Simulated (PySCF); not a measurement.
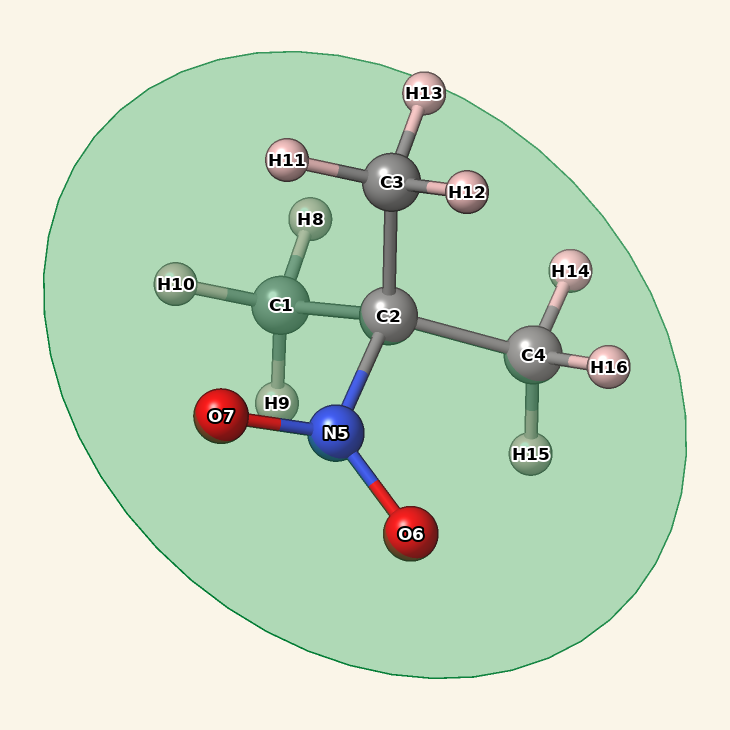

A disc through the centre of mass is drawn in. Depth is shown by fading: the farther an atom, the more it takes the colour of the background. The geometry was computed by an optimisation with PBE0-D3(BJ)/def2-SVP. No frequency run is at hand to confirm it as a minimum.

Q: Is the plane of the disc a mirror plane of the structure?

A: Yes. The reflection leaves C2, C4, N5, O6, O7, H14 in place and moves C1 ↔ C3; H8 ↔ H13; H9 ↔ H12; H10 ↔ H11; H15 ↔ H16. The point group is Cs.

Timing: the PBE0-D3(BJ)/def2-SVP geometry optimisation behind this (16 atoms in its input) took 37 s on one thread of Intel Xeon 6975P-C, with a peak memory of 0.59 GiB. The host was shared, so the time is rough.
